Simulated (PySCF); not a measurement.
# C₂H₈OSSi: core binding energies at several levels of theory

How much do the core binding energies of C₂H₈OSSi (`CSCO[SiH3]`) depend on the level of theory, and what does each level cost?

Computed with PySCF 2.14.0, with density-fitted response routines of our own, on a single molecule in the gas phase. Atoms are numbered from 0 throughout.

## Step 1: Starting geometry

13 atoms, charge 0, multiplicity 1; geometry from: GFN2-xTB. The atoms were then displaced at random by about 0.01 Å, so the start is not that level's minimum.

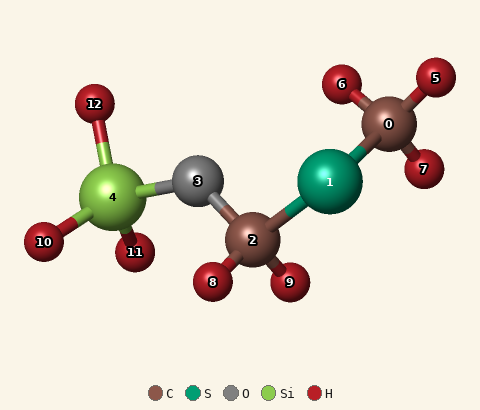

The starting geometry (carbon brown, sulfur teal, oxygen grey, silicon green, hydrogen red), atoms numbered.

## Step 2: Geometry optimisation at PBE0-D3(BJ)/def2-SVP

Job settings and geometry (Å):

```
{"job": {"xc": "PBE0", "basis": "def2-SVP", "d3": "d3bj", "grid": 1, "shake": 0.01, "kind": "geom"}, "charge": 0, "multiplicity": 1}
C     -2.289100     0.125040     0.605390
S     -1.632340    -0.693230    -0.858080
C      0.053430    -0.908500    -0.265440
O      0.682870     0.321680    -0.014520
Si     2.185620     0.695220     0.328660
H     -3.329450     0.442620     0.352400
H     -1.697170     1.028050     0.806380
H     -2.290580    -0.525220     1.442920
H      0.597380    -1.452000    -1.022780
H      0.038170    -1.516680     0.665000
H      3.082190     0.223410    -0.701170
H      2.593620     0.088280     1.615850
H      2.011170     2.154460     0.399290
```

Run with:

```console
$ OMP_NUM_THREADS=1 python probes_run.py task.json out
```

The driver reads the jobs from task.json and runs them one after another.

What it wrote:

```text
step   0  E = -843.16707031  max force = 0.062605
step   1  E = -843.17748819  max force = 0.007603
step   2  E = -843.17777952  max force = 0.003074
step   3  E = -843.17789904  max force = 0.002458
step   4  E = -843.17792606  max force = 0.002402
step   5  E = -843.17793538  max force = 0.001074
step   6  E = -843.17793692  max force = 0.000169
optimisation converged
```

It took 36 s on 1 thread of Arm Neoverse V1, shared host; peak memory 0.51 GiB.

Along the way:

```csv
step,energy from step 0 (eV),largest force component (eV/Å)
0,0.0000,3.2193
1,-0.2835,0.3910
2,-0.2914,0.1581
3,-0.2947,0.1264
4,-0.2954,0.1235
5,-0.2957,0.0552
6,-0.2957,0.0087
```

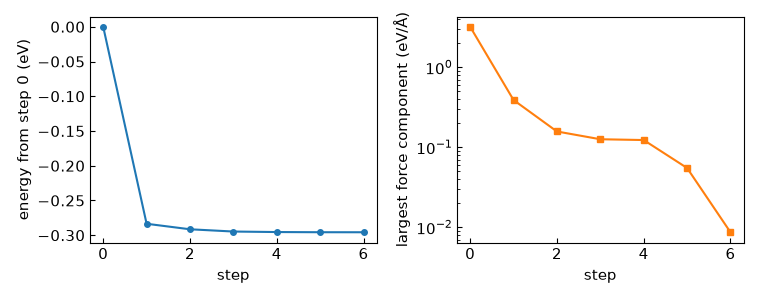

Energy and force, step by step.

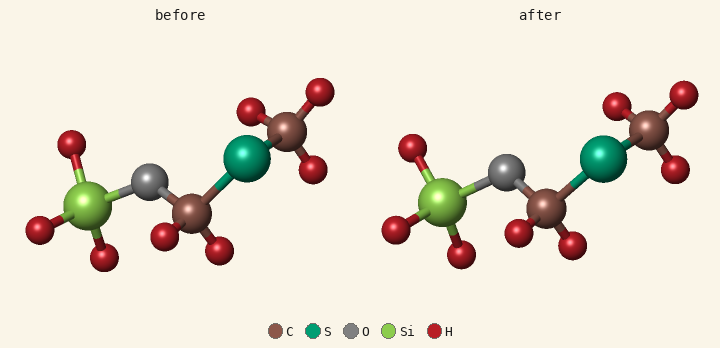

The geometry before (left) and after (right).

Close pairs (by a distance rule), those that changed most:

| bond | before (Å) | after (Å) | change (Å) |
| --- | --- | --- | --- |
| O3–Si4 | 1.586 | 1.670 | +0.083 |
| Si4–H10 | 1.445 | 1.496 | +0.052 |
| C0–H7 | 1.060 | 1.101 | +0.041 |
| C2–H8 | 1.079 | 1.106 | +0.027 |
| C0–H5 | 1.117 | 1.099 | -0.018 |
| Si4–H11 | 1.480 | 1.497 | +0.017 |
| Si4–H12 | 1.471 | 1.486 | +0.015 |
| C2–O3 | 1.404 | 1.397 | -0.007 |

The next job starts from the end point, and lists it.

```csv
at the end point,value
point group (found at 0.08 Å tolerance),C1
"rotational constants (GHz, main isotopes)","8.671, 1.312, 1.206"
dipole moment (D),1.53
```

## Step 3: Core-electron binding energies: SCAN, X2C

Job settings and geometry (Å):

```
{"job": {"kind": "xps"}, "charge": 0, "multiplicity": 1}
C     -2.396606     0.031367     0.566250
S     -1.603985    -0.743899    -0.857519
C      0.081966    -0.814903    -0.235606
O      0.616539     0.459848    -0.031634
Si     2.220092     0.743288     0.336670
H     -3.441615     0.225913     0.289032
H     -1.904106     0.985560     0.798936
H     -2.378624    -0.627208     1.448441
H      0.642922    -1.384994    -1.000036
H      0.096166    -1.398973     0.704653
H      3.106707     0.175711    -0.726749
H      2.588055     0.110543     1.642506
H      2.377770     2.218674     0.418190
```

Level: delta-SCF UKS SCAN, pcX-2 on the ionised atom, pcseg-1 elsewhere, spin-free X2C.

What it wrote:

```text
ground state, core basis on atom 0 (C), 149 functions
  cycle   1  E = -845.36353427  |g| = 6.40e-01
  cycle   2  E = -845.13017512  |g| = 1.25e+00
  cycle   3  E = -845.44369186  |g| = 1.26e-01
  cycle   4  E = -845.44676220  |g| = 5.81e-02
  cycle   5  E = -845.44761655  |g| = 1.69e-02
  cycle   6  E = -845.44769438  |g| = 4.70e-03
  cycle   7  E = -845.44770190  |g| = 1.11e-03
  cycle   8  E = -845.44769975  |g| = 2.26e-04
  E(ground) = -845.50295735 Eh
hole in C 1s of atom 0
  cycle   1  E = -834.17720192  |g| = 1.50e+00
  cycle   2  E = -833.22618622  |g| = 1.95e+00
  cycle   3  E = -834.66165444  |g| = 4.18e-01
  cycle   4  E = -834.70991904  |g| = 2.75e-01
  cycle   5  E = -834.74364754  |g| = 8.66e-02
  cycle   6  E = -834.74639850  |g| = 2.62e-02
  cycle   7  E = -834.74669157  |g| = 1.03e-02
  cycle   8  E = -834.74674326  |g| = 3.40e-03
  cycle   9  E = -834.74675013  |g| = 1.11e-03
  cycle  10  E = -834.74675352  |g| = 6.23e-04
  cycle  11  E = -834.74675487  |g| = 1.89e-04
  E(ion) = -834.80211376 Eh   <S^2> = 0.7720   hole on atom = 1.000   binding energy = 291.185 eV
ground state, core basis on atom 1 (S), 160 functions
  cycle   1  E = -845.59753644  |g| = 4.06e-01
  cycle   2  E = -845.59740033  |g| = 4.48e-02
  cycle   3  E = -845.59675895  |g| = 6.49e-02
  cycle   4  E = -845.59787844  |g| = 7.32e-03
  cycle   5  E = -845.59788006  |g| = 4.94e-03
  cycle   6  E = -845.59788427  |g| = 2.51e-04
  E(ground) = -845.63864159 Eh
hole in S 1s of atom 1
  cycle   1  E = -753.36881507  |g| = 5.08e+00
  cycle   2  E = -751.91610506  |g| = 2.60e+00
  cycle   3  E = -740.32580699  |g| = 3.28e+00
  cycle   4  E = -754.53642744  |g| = 3.08e-01
  cycle   5  E = -754.53880664  |g| = 3.10e-01
  cycle   6  E = -754.57890673  |g| = 7.78e-02
  cycle   7  E = -754.58145418  |g| = 2.41e-02
  cycle   8  E = -754.58165671  |g| = 1.04e-02
  cycle   9  E = -754.58170807  |g| = 1.20e-03
  cycle  10  E = -754.58170895  |g| = 5.90e-04
  cycle  11  E = -754.58171088  |g| = 2.56e-04
  E(ion) = -754.61418229 Eh   <S^2> = 0.7517   hole on atom = 1.000   binding energy = 2476.902 eV
hole in S 2p of atom 1
  cycle   1  E = -838.93004376  |g| = 1.53e+00
  cycle   2  E = -837.24126890  |g| = 1.82e+00
  cycle   3  E = -839.05879790  |g| = 7.11e-01
  cycle   4  E = -839.34743290  |g| = 2.00e-01
  cycle   5  E = -839.35548003  |g| = 1.86e-01
  cycle   6  E = -839.36902079  |g| = 1.90e-02
  cycle   7  E = -839.36915532  |g| = 1.03e-02
  cycle   8  E = -839.36920540  |g| = 3.93e-03
  cycle   9  E = -839.36921445  |g| = 1.06e-03
  cycle  10  E = -839.36921595  |g| = 7.21e-04
  cycle  11  E = -839.36921552  |g| = 3.68e-04
  E(ion) = -839.41719021 Eh   <S^2> = 0.7531   hole on atom = 1.001   binding energy = 169.294 eV
  2p3/2 = 169.096 eV   2p1/2 = 170.357 eV
ground state, core basis on atom 2 (C), 149 functions
  cycle   1  E = -845.45015632  |g| = 6.17e-02
  cycle   2  E = -845.44993101  |g| = 3.90e-02
  cycle   3  E = -845.45013194  |g| = 2.90e-02
  cycle   4  E = -845.45034967  |g| = 6.20e-03
  cycle   5  E = -845.45035677  |g| = 1.08e-03
  cycle   6  E = -845.45035698  |g| = 2.52e-04
  E(ground) = -845.50540082 Eh
hole in C 1s of atom 2
  cycle   1  E = -834.11580677  |g| = 1.51e+00
  cycle   2  E = -832.19757487  |g| = 2.45e+00
  cycle   3  E = -834.53191833  |g| = 5.61e-01
  cycle   4  E = -834.61119162  |g| = 4.23e-01
  cycle   5  E = -834.68289838  |g| = 1.23e-01
  cycle   6  E = -834.68828270  |g| = 3.09e-02
  cycle   7  E = -834.68879703  |g| = 9.48e-03
  cycle   8  E = -834.68885652  |g| = 4.54e-03
  cycle   9  E = -834.68887009  |g| = 2.52e-03
  cycle  10  E = -834.68887420  |g| = 1.13e-03
  cycle  11  E = -834.68887760  |g| = 3.16e-04
  E(ion) = -834.74397206 Eh   <S^2> = 0.7781   hole on atom = 1.000   binding energy = 292.833 eV
ground state, core basis on atom 3 (O), 149 functions
  cycle   1  E = -845.48131308  |g| = 1.00e-01
  cycle   2  E = -845.48030151  |g| = 8.60e-02
  cycle   3  E = -845.48100679  |g| = 6.11e-02
  cycle   4  E = -845.48167893  |g| = 3.38e-03
  cycle   5  E = -845.48167949  |g| = 5.60e-04
  cycle   6  E = -845.48168166  |g| = 2.12e-04
  E(ground) = -845.53356932 Eh
hole in O 1s of atom 3
  cycle   1  E = -824.87009123  |g| = 2.23e+00
  cycle   2  E = -823.52283420  |g| = 2.58e+00
  cycle   3  E = -825.38976346  |g| = 7.59e-01
  cycle   4  E = -825.56924625  |g| = 4.90e-01
  cycle   5  E = -825.70159360  |g| = 8.89e-02
  cycle   6  E = -825.70464138  |g| = 2.54e-02
  cycle   7  E = -825.70495838  |g| = 1.07e-02
  cycle   8  E = -825.70502247  |g| = 3.23e-03
  cycle   9  E = -825.70502783  |g| = 8.66e-04
  cycle  10  E = -825.70502912  |g| = 2.66e-04
  E(ion) = -825.75730280 Eh   <S^2> = 0.7631   hole on atom = 1.000   binding energy = 538.140 eV
ground state, core basis on atom 4 (Si), 160 functions
  cycle   1  E = -845.54709281  |g| = 2.97e-01
  cycle   2  E = -845.54485993  |g| = 1.40e-01
  cycle   3  E = -845.54271316  |g| = 1.70e-01
  cycle   4  E = -845.54816529  |g| = 1.50e-02
  cycle   5  E = -845.54820501  |g| = 2.41e-03
  cycle   6  E = -845.54820785  |g| = 6.82e-04
  cycle   7  E = -845.54820691  |g| = 1.87e-04
  E(ground) = -845.56124266 Eh
hole in Si 1s of atom 4
  cycle   1  E = -776.59848937  |g| = 4.35e+00
  cycle   2  E = -775.30549620  |g| = 2.45e+00
  cycle   3  E = -769.48907278  |g| = 2.47e+00
  cycle   4  E = -777.52450031  |g| = 4.59e-01
  cycle   5  E = -777.61036308  |g| = 2.66e-01
  cycle   6  E = -777.64275864  |g| = 1.05e-01
  cycle   7  E = -777.64918363  |g| = 2.97e-02
  cycle   8  E = -777.64948456  |g| = 2.10e-02
  cycle   9  E = -777.64965132  |g| = 4.24e-03
  cycle  10  E = -777.64966183  |g| = 1.12e-03
  cycle  11  E = -777.64966126  |g| = 5.14e-04
  cycle  12  E = -777.64966157  |g| = 1.32e-04
  E(ion) = -777.67042324 Eh   <S^2> = 0.7525   hole on atom = 1.000   binding energy = 1847.403 eV
hole in Si 2p of atom 4
  cycle   1  E = -841.25877534  |g| = 1.23e+00
  cycle   2  E = -839.80489625  |g| = 1.56e+00
  cycle   3  E = -841.25364637  |g| = 6.83e-01
  cycle   4  E = -841.55509477  |g| = 1.65e-01
  cycle   5  E = -841.56341550  |g| = 1.76e-01
  cycle   6  E = -841.57612420  |g| = 4.07e-02
  cycle   7  E = -841.57682103  |g| = 1.21e-02
  cycle   8  E = -841.57689990  |g| = 4.59e-03
  cycle   9  E = -841.57691107  |g| = 9.80e-04
  cycle  10  E = -841.57691172  |g| = 2.64e-04
  E(ion) = -841.60028846 Eh   <S^2> = 0.7525   hole on atom = 1.003   binding energy = 107.783 eV
  2p3/2 = 107.539 eV   2p1/2 = 108.164 eV
```

It took 42 s on 1 thread of Arm Neoverse V1, shared host; peak memory 0.6 GiB.

Binding energies by hole, beside the orbital energy of the ground state; the difference holds orbital relaxation and, for a density functional, its self-interaction error:

```csv
hole,stands for,environment,ΔSCF (eV; 2p as the shell's mean),−ε (eV),⟨S²⟩
C1s on C0,C0,methyl carbon bonded to S,291.18,274.3,0.772
S1s on S1,S1,sulfide sulfur,2476.90,2414.7,0.752
S2p on S1,S1,sulfide sulfur,169.52,157.8,0.753
C1s on C2,C2,sp3 CH2 bonded to O and S,292.83,276.1,0.778
O1s on O3,O3,"oxygen bonded to C, Si",538.14,516.9,0.763
Si1s on Si4,Si4,"silicon bonded to O, 3 H",1847.40,1794.0,0.752
Si2p on Si4,Si4,"silicon bonded to O, 3 H",107.75,96.8,0.752
```

With the spin-orbit splitting: S1 2p3/2 169.10, 2p1/2 170.36 eV; Si4 2p3/2 107.54, 2p1/2 108.16 eV. The table gives each 2p level as the mean over the whole 2p shell (two parts 2p3/2, one part 2p1/2), which differs a little from the single hole in the log.

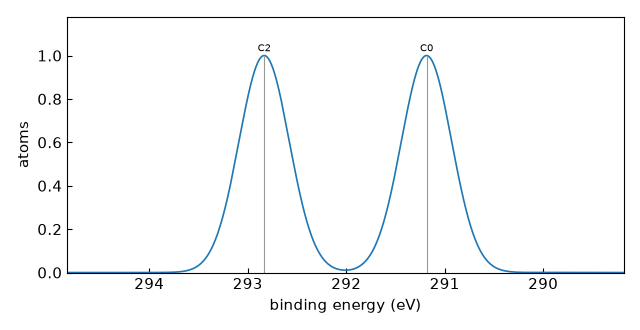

The C1s photoelectron lines, weighted by the number of atoms. Lines are broadened to a width of 0.60 eV (Gaussian).

## Step 4: Core-electron binding energies: B3LYP, X2C

The job, as its differences from that of step 3:

```diff
@@ -1,2 +1,2 @@
-{"job": {"kind": "xps"}, "charge": 0, "multiplicity": 1}
+{"job": {"kind": "xps", "xc": "B3LYP"}, "charge": 0, "multiplicity": 1}
 C     -2.396606     0.031367     0.566250
```

Method: delta-SCF UKS B3LYP, pcX-2 on the ionised atom, pcseg-1 elsewhere, spin-free X2C.

What it wrote:

```text
ground state, core basis on atom 0 (C), 149 functions
  cycle   1  E = -845.47138697  |g| = 6.47e-01
  cycle   2  E = -845.30203818  |g| = 1.14e+00
  cycle   3  E = -845.55219033  |g| = 9.03e-02
  cycle   4  E = -845.55371134  |g| = 4.39e-02
  cycle   5  E = -845.55420633  |g| = 1.09e-02
  cycle   6  E = -845.55423645  |g| = 2.46e-03
  cycle   7  E = -845.55423791  |g| = 4.24e-04
  E(ground) = -845.55464330 Eh
hole in C 1s of atom 0
  cycle   1  E = -834.28985391  |g| = 1.51e+00
  cycle   2  E = -833.64286696  |g| = 1.82e+00
  cycle   3  E = -834.80931574  |g| = 3.03e-01
  cycle   4  E = -834.84514949  |g| = 1.08e-01
  cycle   5  E = -834.85091308  |g| = 3.67e-02
  cycle   6  E = -834.85152110  |g| = 9.57e-03
  cycle   7  E = -834.85156644  |g| = 3.67e-03
  cycle   8  E = -834.85157146  |g| = 1.52e-03
  cycle   9  E = -834.85157385  |g| = 4.99e-04
  E(ion) = -834.85199116 Eh   <S^2> = 0.7616   hole on atom = 1.000   binding energy = 291.234 eV
ground state, core basis on atom 1 (S), 160 functions
  cycle   1  E = -845.69116042  |g| = 2.24e-01
  cycle   2  E = -845.69127527  |g| = 4.13e-02
  cycle   3  E = -845.69130923  |g| = 2.60e-02
  cycle   4  E = -845.69142075  |g| = 5.67e-03
  cycle   5  E = -845.69142979  |g| = 1.32e-03
  cycle   6  E = -845.69142897  |g| = 1.18e-04
  E(ground) = -845.69187876 Eh
hole in S 1s of atom 1
  cycle   1  E = -753.54176812  |g| = 5.14e+00
  cycle   2  E = -753.17980408  |g| = 2.45e+00
  cycle   3  E = -752.49874654  |g| = 1.80e+00
  cycle   4  E = -754.69658605  |g| = 2.96e-01
  cycle   5  E = -754.72372757  |g| = 2.18e-01
  cycle   6  E = -754.74281749  |g| = 5.21e-02
  cycle   7  E = -754.74381999  |g| = 1.54e-02
  cycle   8  E = -754.74391834  |g| = 4.75e-03
  cycle   9  E = -754.74393016  |g| = 9.53e-04
  cycle  10  E = -754.74393063  |g| = 2.84e-04
  E(ion) = -754.74430227 Eh   <S^2> = 0.7516   hole on atom = 1.000   binding energy = 2474.810 eV
hole in S 2p of atom 1
  cycle   1  E = -839.04953922  |g| = 1.52e+00
  cycle   2  E = -838.95376896  |g| = 1.28e+00
  cycle   3  E = -839.43363599  |g| = 3.01e-01
  cycle   4  E = -839.46849516  |g| = 1.59e-01
  cycle   5  E = -839.47734888  |g| = 4.82e-02
  cycle   6  E = -839.47833129  |g| = 9.80e-03
  cycle   7  E = -839.47837737  |g| = 1.59e-03
  cycle   8  E = -839.47837901  |g| = 3.78e-04
  E(ion) = -839.47874458 Eh   <S^2> = 0.7517   hole on atom = 1.001   binding energy = 169.068 eV
  2p3/2 = 168.796 eV   2p1/2 = 170.031 eV
ground state, core basis on atom 2 (C), 149 functions
  cycle   1  E = -845.55618166  |g| = 4.40e-02
  cycle   2  E = -845.55612181  |g| = 2.52e-02
  cycle   3  E = -845.55618907  |g| = 1.82e-02
  cycle   4  E = -845.55626522  |g| = 1.72e-03
  cycle   5  E = -845.55626341  |g| = 5.36e-04
  cycle   6  E = -845.55626443  |g| = 6.96e-05
  E(ground) = -845.55671835 Eh
hole in C 1s of atom 2
  cycle   1  E = -834.22851730  |g| = 1.52e+00
  cycle   2  E = -832.94853409  |g| = 2.21e+00
  cycle   3  E = -834.72377289  |g| = 3.83e-01
  cycle   4  E = -834.77344985  |g| = 2.13e-01
  cycle   5  E = -834.79249965  |g| = 8.05e-02
  cycle   6  E = -834.79479807  |g| = 1.47e-02
  cycle   7  E = -834.79491130  |g| = 3.58e-03
  cycle   8  E = -834.79492082  |g| = 1.82e-03
  cycle   9  E = -834.79492464  |g| = 7.48e-04
  cycle  10  E = -834.79492504  |g| = 2.94e-04
  E(ion) = -834.79538807 Eh   <S^2> = 0.7631   hole on atom = 1.000   binding energy = 292.831 eV
ground state, core basis on atom 3 (O), 149 functions
  cycle   1  E = -845.58598447  |g| = 7.05e-02
  cycle   2  E = -845.58566403  |g| = 5.54e-02
  cycle   3  E = -845.58597880  |g| = 3.54e-02
  cycle   4  E = -845.58618361  |g| = 3.42e-03
  cycle   5  E = -845.58618692  |g| = 7.81e-04
  cycle   6  E = -845.58618790  |g| = 1.03e-04
  E(ground) = -845.58606866 Eh
hole in O 1s of atom 3
  cycle   1  E = -824.98997337  |g| = 2.24e+00
  cycle   2  E = -824.08359446  |g| = 2.45e+00
  cycle   3  E = -825.66168099  |g| = 5.60e-01
  cycle   4  E = -825.74655735  |g| = 3.63e-01
  cycle   5  E = -825.81801957  |g| = 5.68e-02
  cycle   6  E = -825.81920746  |g| = 1.46e-02
  cycle   7  E = -825.81932392  |g| = 4.63e-03
  cycle   8  E = -825.81933513  |g| = 1.45e-03
  cycle   9  E = -825.81933569  |g| = 3.06e-04
  E(ion) = -825.81903580 Eh   <S^2> = 0.7574   hole on atom = 1.000   binding energy = 537.888 eV
ground state, core basis on atom 4 (Si), 160 functions
  cycle   1  E = -845.62681904  |g| = 1.72e-01
  cycle   2  E = -845.62636041  |g| = 8.26e-02
  cycle   3  E = -845.62638316  |g| = 7.52e-02
  cycle   4  E = -845.62739774  |g| = 1.11e-02
  cycle   5  E = -845.62741835  |g| = 8.37e-04
  cycle   6  E = -845.62741764  |g| = 2.03e-04
  E(ground) = -845.62747517 Eh
hole in Si 1s of atom 4
  cycle   1  E = -776.71507988  |g| = 4.39e+00
  cycle   2  E = -775.65695248  |g| = 2.37e+00
  cycle   3  E = -773.86953344  |g| = 1.92e+00
  cycle   4  E = -777.69385413  |g| = 4.04e-01
  cycle   5  E = -777.74293763  |g| = 3.08e-01
  cycle   6  E = -777.77747633  |g| = 1.15e-01
  cycle   7  E = -777.78365822  |g| = 2.04e-02
  cycle   8  E = -777.78386485  |g| = 9.53e-03
  cycle   9  E = -777.78391489  |g| = 3.79e-03
  cycle  10  E = -777.78392389  |g| = 8.63e-04
  cycle  11  E = -777.78392442  |g| = 3.55e-04
  E(ion) = -777.78390728 Eh   <S^2> = 0.7519   hole on atom = 1.000   binding energy = 1846.118 eV
hole in Si 2p of atom 4
  cycle   1  E = -841.34557222  |g| = 1.22e+00
  cycle   2  E = -840.09903424  |g| = 1.50e+00
  cycle   3  E = -841.41630871  |g| = 5.98e-01
  cycle   4  E = -841.65008565  |g| = 1.41e-01
  cycle   5  E = -841.65917534  |g| = 1.31e-01
  cycle   6  E = -841.66598345  |g| = 2.89e-02
  cycle   7  E = -841.66636007  |g| = 6.11e-03
  cycle   8  E = -841.66637618  |g| = 2.69e-03
  cycle   9  E = -841.66638127  |g| = 4.99e-04
  E(ion) = -841.66635054 Eh   <S^2> = 0.7525   hole on atom = 1.002   binding energy = 107.788 eV
  2p3/2 = 107.547 eV   2p1/2 = 108.167 eV
```

Run time: 52 s. Hardware: 1 thread of Arm Neoverse V1, shared host; peak memory 0.72 GiB.

The holes in one table. −ε is the ground-state orbital energy:

```csv
hole,stands for,environment,ΔSCF (eV; 2p as the shell's mean),−ε (eV),⟨S²⟩
C1s on C0,C0,methyl carbon bonded to S,291.23,277.6,0.762
S1s on S1,S1,sulfide sulfur,2474.81,2424.9,0.752
S2p on S1,S1,sulfide sulfur,169.21,160.1,0.752
C1s on C2,C2,sp3 CH2 bonded to O and S,292.83,279.3,0.763
O1s on O3,O3,"oxygen bonded to C, Si",537.89,521.1,0.757
Si1s on Si4,Si4,"silicon bonded to O, 3 H",1846.12,1803.6,0.752
Si2p on Si4,Si4,"silicon bonded to O, 3 H",107.75,99.4,0.752
```

With the spin-orbit splitting: S1 2p3/2 168.80, 2p1/2 170.03 eV; Si4 2p3/2 107.55, 2p1/2 108.17 eV. The table gives each 2p level as the mean over the whole 2p shell (two parts 2p3/2, one part 2p1/2), which differs a little from the single hole in the log.

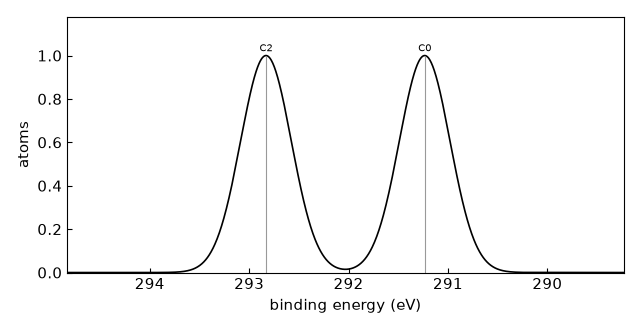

The C1s photoelectron lines, weighted by the number of atoms. Lines are broadened to a width of 0.60 eV (Gaussian).

(Continued in part 2 of 4.)
